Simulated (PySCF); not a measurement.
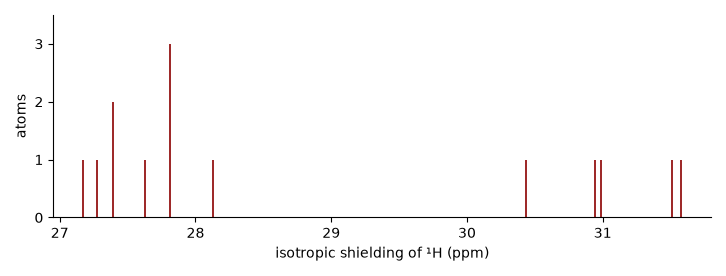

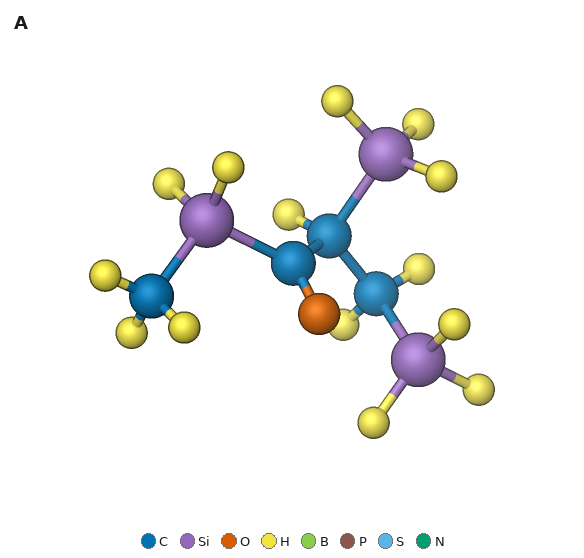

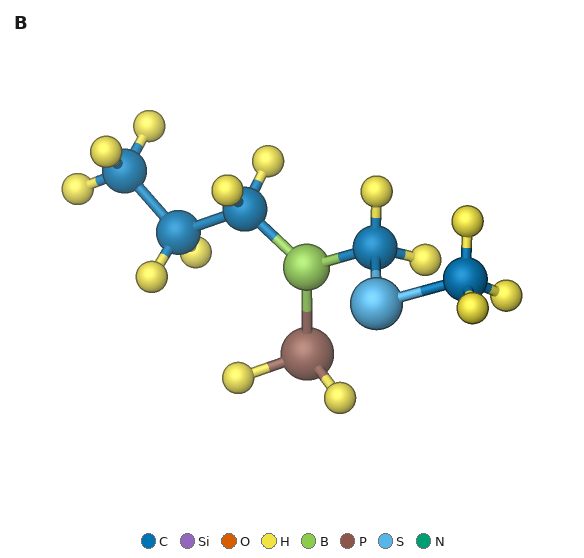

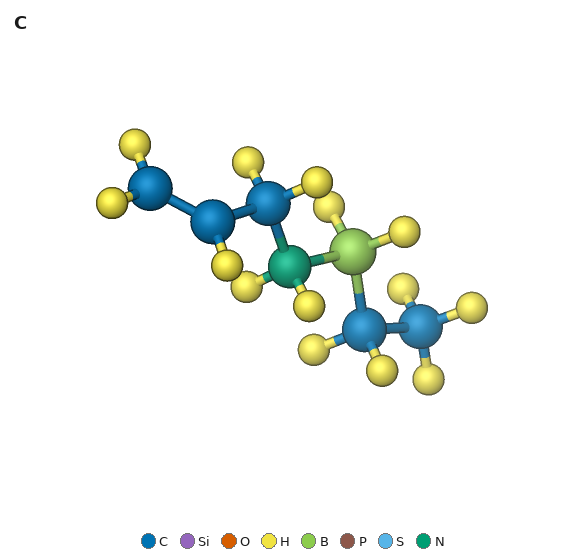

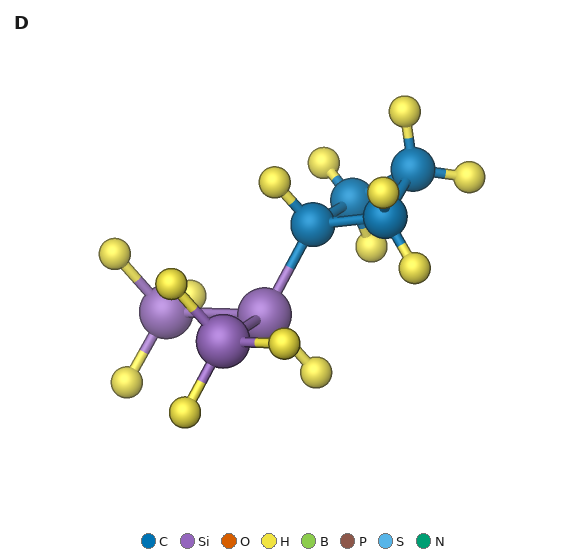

The sticks are computed shieldings of one of the molecules, for one fixed geometry (GFN2-xTB) with near-equal lines merged to their mean. Low shielding means a high chemical shift. Method: GIAO PBE0/pcSseg-1 NMR shielding, non-relativistic, gas phase (PySCF 2.14.0).

Question: Match the spectrum to a structure.

Answer: A, `C[SiH2]C(=O)[C@@H]([SiH3])C[SiH3]`. Its 14 H atoms give lines at 27.17, 27.27, 27.39 (2 atoms), 27.63, 27.81 (3 atoms), 28.13, 30.43, 30.94, 30.98, 31.51, 31.58 ppm.

The geometry is semi-empirical. Around B, P, Si such bond lengths and angles can be off by a tenth of an ångström or more and by several degrees, and values that hang on the shape move with them.

Timing: 4 timed runs behind this (PBE0/pcSseg-1 NMR shielding; inputs of 21 to 22 atoms) took 66 to 85 s of wall time each, on one thread of Arm Neoverse N1. The hosts were shared with other jobs.
